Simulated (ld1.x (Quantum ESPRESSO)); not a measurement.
# Gadolinium: generating and testing an ultrasoft potential

Task: generate the file, and judge it by its errors in other configurations, its logarithmic derivatives, its ghosts and its cutoff.

The numbers are computed with ld1.x (Quantum ESPRESSO) 7.5 (LDA (PW92), scalar-relativistic, spin-unpolarised reference atom).

## Step 1: The atom and the settings

The settings as typed:

* element: gadolinium (Gd, Z = 64)
* type: ultrasoft
* frozen core: [Kr] 4d10
* valence charge: 18
* reference configuration: 4f7 5s2 5p6 5d1 6s0.5 6p0 (charge +1.5)
* partial waves: 5s (bound): rcut 1.90, rcutus 2.05 bohr; 6s (bound): rcut 1.90, rcutus 2.05 bohr; 5p (bound): rcut 2.05, rcutus 2.55 bohr; 6p (bound, empty): rcut 2.05, rcutus 2.55 bohr; 5d (bound): rcut 1.80, rcutus 2.45 bohr; 5d channel at -0.55 Ry: rcut 1.80, rcutus 2.45 bohr; 4f (bound): rcut 0.65, rcutus 0.70 bohr; 4f channel at -0.45 Ry: rcut 0.65, rcutus 0.70 bohr
* local potential: all-electron potential smoothed inside 1.30 bohr (lloc = -1)
* core correction: Bessel-smoothed model core inside 0.55 bohr
* augmentation charge: PSQ, inside the norm-conserving radii

The nodes and maxima of the atom's own shells, from an earlier all-electron run, set the scale for the radii.

All-electron outer shells of the reference configuration (LDA (PW92), scalar-relativistic, ld1.x):

| shell | level (eV) | outermost node (bohr) | outermost maximum (bohr) |
| --- | --- | --- | --- |
| 4p | -285.86 | 0.29 | 0.54 |
| 4d | -157.63 | 0.27 | 0.56 |
| 5s | -59.92 | 0.65 | 1.20 |
| 5p | -37.38 | 0.70 | 1.35 |
| 4f | -18.95 | – | 0.56 |
| 6s | -12.37 | 1.59 | 3.09 |
| 5d | -11.95 | 0.79 | 1.92 |
| 6p | -8.33 | 1.88 | 3.87 |

## Step 2: The generation run

File Gd.in:

```
 &input
   title='Gd', zed=64., rel=1, dft='PW', iswitch=3,
   config='[Xe] 4f7 5d1 6s0.5 6p0',
   nld=4, rlderiv=2.75, eminld=-6.0, emaxld=5.0, deld=0.02
 /
 &inputp
   pseudotype=3, tm=.true., lloc=-1, rcloc=1.30,
   nlcc=.true., new_core_ps=.true., rcore=0.55,
   which_augfun='PSQ', rmatch_augfun_nc=.true.,
   file_pseudopw='Gd.UPF', file_wfcaegen='ae.wfc', file_wfcncgen='nc.wfc', file_beta='beta', file_chi='chi', file_wfcusgen='us.wfc'
 /
8
5S  1  0   2.00   0.00  1.90  2.05  0.0
6S  2  0   0.50   0.00  1.90  2.05  0.0
5P  2  1   6.00   0.00  2.05  2.55  0.0
6P  3  1   0.00   0.00  2.05  2.55  0.0
5D  3  2   1.00   0.00  1.80  2.45  0.0
5D  3  2   0.00  -0.55  1.80  2.45  0.0
4F  4  3   7.00   0.00  0.65  0.70  0.0
4F  4  3   0.00  -0.45  0.65  0.70  0.0
 &test
   configts(1)='4f7 5s2 5p6 5d1 6s0.5 6p0'
 /
```

Started as:

```bash
$ ld1.x < Gd.in > Gd.out
```

The output, Gd.out (without the banner and most projector matrices):

```text
     Program LD1 v.7.5
     --------------------------- All-electron run ----------------------------

     Gd
     scalar relativistic calculation

     atomic number is 64.00
     dft =PW   lsd =0 sic =0 latt =0  beta=0.20 tr2=1.0E-14
     Exchange-correlation= PW
                           (   1   4   0   0   0   0   0)
     mesh =1263 r(mesh) = 101.10069 a.u. xmin = -7.00 dx = 0.01250
     1 Ry =  13.60569312 eV, c = 137.03599908

     n l     nl                  e(Ry)          e(Ha)          e(eV)
     1 0     1S 1( 2.00)     -3679.9084     -1839.9542    -50067.7048
     2 0     2S 1( 2.00)      -608.3015      -304.1508     -8276.3637
     2 1     2P 1( 6.00)      -541.6341      -270.8170     -7369.3068
     3 0     3S 1( 2.00)      -135.3915       -67.6958     -1842.0958
     3 1     3P 1( 6.00)      -114.7394       -57.3697     -1561.1091
     4 0     4S 1( 2.00)       -27.8221       -13.9110      -378.5386
     4 1     4P 1( 6.00)       -21.0102       -10.5051      -285.8583
     3 2     3D 1(10.00)       -87.4179       -43.7089     -1189.3806
     5 0     5S 1( 2.00)        -4.4043        -2.2021       -59.9232
     5 1     5P 1( 6.00)        -2.7471        -1.3735       -37.3756
     4 2     4D 1(10.00)       -11.5857        -5.7929      -157.6319
     4 3     4F 1( 7.00)        -1.3927        -0.6963       -18.9486
     5 2     5D 1( 1.00)        -0.8783        -0.4391       -11.9494
     6 0     6S 1( 0.50)        -0.9094        -0.4547       -12.3724
     6 1     6P 1( 0.00)        -0.6122        -0.3061        -8.3289

     final scf error:  8.7E-15 reached in  23 iterations

     Etot =  -22526.225160 Ry,  -11263.112580 Ha, -306484.906750 eV

     Ekin =   24184.802590 Ry,   12092.401295 Ha,  329051.002286 eV
     Encl =  -54919.689517 Ry,  -27459.844759 Ha, -747220.441984 eV
     Eh   =    8690.062245 Ry,    4345.031123 Ha,  118234.320128 eV
     Exc  =    -481.400479 Ry,    -240.700239 Ha,   -6549.787180 eV

     normalization and overlap integrals

     s(1S/1S) =  1.000000  <r> =   0.0219  <r2> =    0.0007  r(max) =   0.0140
     s(2S/2S) =  1.000000  <r> =   0.0933  <r2> =    0.0103  r(max) =   0.0794
     s(2P/2P) =  1.000000  <r> =   0.0824  <r2> =    0.0083  r(max) =   0.0642
     s(3S/3S) =  1.000000  <r> =   0.2447  <r2> =    0.0684  r(max) =   0.2239
     s(3P/3P) =  1.000000  <r> =   0.2432  <r2> =    0.0685  r(max) =   0.2212
     s(4S/4S) =  1.000000  <r> =   0.5531  <r2> =    0.3454  r(max) =   0.5174
     s(4P/4P) =  1.000000  <r> =   0.5855  <r2> =    0.3900  r(max) =   0.5372
     s(3D/3D) =  1.000000  <r> =   0.2213  <r2> =    0.0575  r(max) =   0.1811
     s(5S/5S) =  1.000000  <r> =   1.3304  <r2> =    1.9913  r(max) =   1.1956
     s(5P/5P) =  1.000000  <r> =   1.5558  <r2> =    2.7480  r(max) =   1.3547
     s(4D/4D) =  1.000000  <r> =   0.6363  <r2> =    0.4698  r(max) =   0.5577
     s(4F/4F) =  1.000000  <r> =   0.8621  <r2> =    0.9746  r(max) =   0.5647
     s(5D/5D) =  1.000000  <r> =   2.4529  <r2> =    7.0802  r(max) =   1.9225
     s(6S/6S) =  1.000000  <r> =   3.4851  <r2> =   13.5929  r(max) =   3.0914
     s(6P/6P) =  1.000000  <r> =   4.3253  <r2> =   20.9579  r(max) =   3.8714

     ------------------------ End of All-electron run ------------------------

     --------------------- Generating US pseudopotential ---------------------

      Generating local potential from pseudized AE potential:
      Matching radius rcloc =   1.3000

      Local pseudo, rcloc= 1.305 Estimated cut-off energy=    14.34 Ry

      Computing core charge for nlcc:

       r > 0.55 : true rho core
      Core charge pseudized with two Bessel functions
      Integrated core pseudo-charge :  21.70
      Wfc-us  5S rcutus= 2.046  Estimated cut-off energy=    13.03 Ry
      Wfc-us  6S rcutus= 2.046  Estimated cut-off energy=    26.08 Ry
      Wfc-us  5P rcutus= 2.563  Estimated cut-off energy=    13.12 Ry
      Wfc-us  6P rcutus= 2.563  Estimated cut-off energy=    24.60 Ry
      Wfc-us  5D rcutus= 2.438  Estimated cut-off energy=    19.15 Ry
      Wfc-us  5D rcutus= 2.438  Estimated cut-off energy=    20.14 Ry
      Wfc-us  4F rcutus= 0.698  Estimated cut-off energy=   315.68 Ry
      Wfc-us  4F rcutus= 0.698  Estimated cut-off energy=   318.43 Ry

     Q pseudized with Bessel functions
     Expected ecutrho=    1379.9439 due to l1=  3   l2=  3

     ------------------- End of pseudopotential generation -------------------

     [... the all-electron block is printed once more ...]


     Computing logarithmic derivative in   2.74529
     Computing logarithmic derivative in   2.74529
     Computing the partial wave expansion
     R is outside the sphere for l=    0 j= 0.00
     R is outside the sphere for l=    0 j= 0.00
     R is outside the sphere for l=    1 j= 0.00
     R is outside the sphere for l=    1 j= 0.00
     R is outside the sphere for l=    2 j= 0.00
     R is outside the sphere for l=    2 j= 0.00
     R is outside the sphere for l=    3 j= 0.00
     R is outside the sphere for l=    3 j= 0.00

     ---------------------- Testing the pseudopotential ----------------------

     Gd
     scalar relativistic calculation

     atomic number is 64.00   valence charge is 18.00
     dft =PW   lsd =0 sic =0 latt =0  beta=0.20 tr2=1.0E-14
     mesh =1263 r(mesh) = 101.10069 xmin = -7.00 dx = 0.01250

     n l     nl             e AE (Ry)        e PS (Ry)    De AE-PS (Ry)
     4 3     4F   1( 7.00)       -1.39269       -1.39269       -0.00001
     1 0     5S   1( 2.00)       -4.40427       -4.40425       -0.00003
     2 1     5P   1( 6.00)       -2.74706       -2.74704       -0.00002
     3 2     5D   1( 1.00)       -0.87827       -0.87825       -0.00001
     2 0     6S   1( 0.50)       -0.90935       -0.90935       -0.00001
     3 1     6P   1( 0.00)       -0.61216       -0.61215       -0.00001

     eps = 8.6E-16  iter =  6

     Etot =  -22526.225160 Ry,  -11263.112580 Ha, -306484.906750 eV
     Etotps =  -292.686840 Ry,    -146.343420 Ha,   -3982.207328 eV

     Ekin =     213.899313 Ry,     106.949656 Ha,    2910.248412 eV
     Encl =    -542.408940 Ry,    -271.204470 Ha,   -7379.849590 eV
     Ehrt =     190.979825 Ry,      95.489912 Ha,    2598.412890 eV
     Ecxc =    -104.573801 Ry,     -52.286900 Ha,   -1422.799045 eV
     (Ecc =     -69.127572 Ry,     -34.563786 Ha,    -940.528536 eV)
     Epseu=     -50.583237 Ry,     -25.291618 Ha,    -688.219995 eV

     ---------------------- End of pseudopotential test ----------------------
```

Wall time 1.2 s (1 thread of Neoverse-V2, shared host). (Generation and the later configuration tests together.)

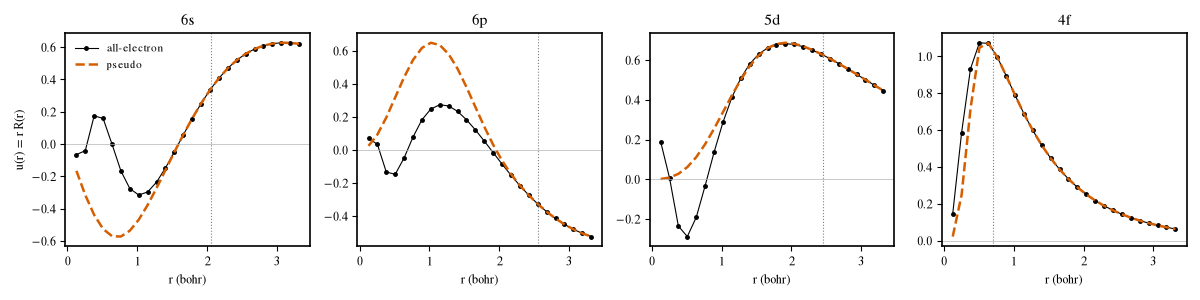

Bound waves of the atom and their pseudo partners (6s, 6p, 5d, 4f), with the matching radii dotted. The curves join 26 sampled radii, too few to resolve the innermost nodes.

## Step 3: Testing the new file in other configurations

File Gd.test.in:

```
 &input
   title='Gd', zed=64., rel=1, dft='PW', iswitch=2,
   config='[Xe] 4f7 5d1 6s0.5 6p0'
 /
 &test
   file_pseudo='Gd.UPF', nconf=10,
   configts(1)='4f7 5s2 5p6 5d1 6s0.5 6p0',
   configts(2)='4f7 5s2 5p6 5d1 6s2 6p0',
   configts(3)='4f7 5s2 5p6 5d1 6s1 6p0',
   configts(4)='4f7 5s2 5p6 5d1 6s0 6p0',
   configts(5)='4f7 5s2 5p6 5d1 6s0 6p2',
   configts(6)='4f6 5s2 5p6 5d2 6s1 6p0',
   configts(7)='4f8 5s2 5p6 5d0 6s1 6p0',
   configts(8)='4f6 5s2 5p6 5d2 6s2 6p0',
   configts(9)='4f7 5s2 5p6 5d1 6s0.5 6p0', lsdts(9)=1,
   configts(10)='4f7 5s2 5p6 5d1 6s2 6p0', lsdts(10)=1
 /
```

Started as:

```bash
$ ld1.x < Gd.test.in > Gd.test.out
```

Gd.test.out, the pseudopotential blocks:

```text
     ---------------------- Testing the pseudopotential ----------------------

     Gd
     scalar relativistic calculation

     atomic number is 64.00   valence charge is 18.00
     dft =PW   lsd =0 sic =0 latt =0  beta=0.20 tr2=1.0E-14
     mesh =1263 r(mesh) = 101.10069 xmin = -7.00 dx = 0.01250

     n l     nl             e AE (Ry)        e PS (Ry)    De AE-PS (Ry)
     4 3     4F   1( 7.00)       -1.39269       -1.39269       -0.00001
     1 0     5S   1( 2.00)       -4.40427       -4.40425       -0.00003
     2 1     5P   1( 6.00)       -2.74706       -2.74704       -0.00002
     3 2     5D   1( 1.00)       -0.87827       -0.87825       -0.00001
     2 0     6S   1( 0.50)       -0.90935       -0.90935       -0.00001
     3 1     6P   1( 0.00)       -0.61216       -0.61215       -0.00001

     eps = 8.2E-16  iter =  6

     Etot =  -22526.225160 Ry,  -11263.112580 Ha, -306484.906750 eV
     Etotps =  -292.686840 Ry,    -146.343420 Ha,   -3982.207328 eV

     Ekin =     213.899313 Ry,     106.949656 Ha,    2910.248412 eV
     Encl =    -542.408940 Ry,    -271.204470 Ha,   -7379.849590 eV
     Ehrt =     190.979825 Ry,      95.489912 Ha,    2598.412890 eV
     Ecxc =    -104.573801 Ry,     -52.286900 Ha,   -1422.799045 eV
     (Ecc =     -69.127572 Ry,     -34.563786 Ha,    -940.528536 eV)
     Epseu=     -50.583237 Ry,     -25.291618 Ha,    -688.219995 eV

     ---------------------- End of pseudopotential test ----------------------
```

9 tests gave no usable energy difference (4f7 5s2 5p6 5d1 6s2 6p0; 4f7 5s2 5p6 5d1 6s1 6p0; 4f7 5s2 5p6 5d1 6s0 6p0; 4f7 5s2 5p6 5d1 6s0 6p2; others); the test run stopped with "negative rho".

## Step 4: Scattering by logarithmic derivatives

Taken from the files of the generation run. The phase is arctan(r·u′/u) with u = r·R, unwrapped, with energies in Ry. A pole is an energy at which the radial function vanishes at the test radius. The pseudo phase is shifted by a multiple of π to meet the all-electron one at the reference energy. Levels narrower than the energy grid can be missing from the poles. Left out: s, p, where the overlap operator is not positive , so their phases aren't trusted. The last column is the largest difference on the grid between −1 and +1 Ry.

| channel | radius (bohr) | reference (Ry) | poles AE | poles PS | window around the reference with phases within 0.05 rad (Ry) | largest difference near zero (rad) |
| --- | --- | --- | --- | --- | --- | --- |
| d | 2.75 | -0.88 | 0.04 | 0.04, 4.88 | below 2.1 | 0.001 |
| f | 2.75 | -1.39 | -1.36, 3.11 | -1.36, 3.11 | the whole range | 0.000 |

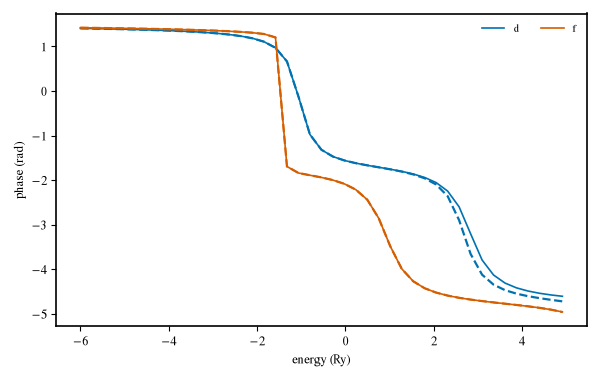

All-electron (solid) and pseudo (dashed) phases against energy.

## Step 5: Cutoff and ghost test in a Bessel basis

A separate test, outside the generator: the pseudo-atom's Hamiltonian at the reference potential is diagonalised in spherical Bessel functions j_l(qr) that vanish at 20 bohr, with q² up to the cutoff.

No cutoffs are read. The overlap operator is not positive in s, p (lowest eigenvalue -0.938), so the test is not defined there. The ghost test is not conclusive.

## Step 6: Outcome

| quantity | value |
| --- | --- |
| cutoffs | not determined |
| bound ghosts | not determined |
| configuration tests | no usable energy difference |
| largest phase difference near zero energy, channels read | 0.001 rad |
| lowest eigenvalue of the overlap (Bessel basis) | -0.938 (s) |
| density cutoff estimated by the generator | 1380 Ry |

In words: The overlap operator is not positive definite in s, p, so a plane-wave run would break down once the basis is large enough. The test run broke off, so later configurations gave nothing; no test gave an energy difference. No cutoffs are read. Ghosts could not be judged. Near zero energy the phases of the channels with partial waves that could be evaluated agree within 0.001 rad. All of this concerns the isolated atom, not yet a solid.
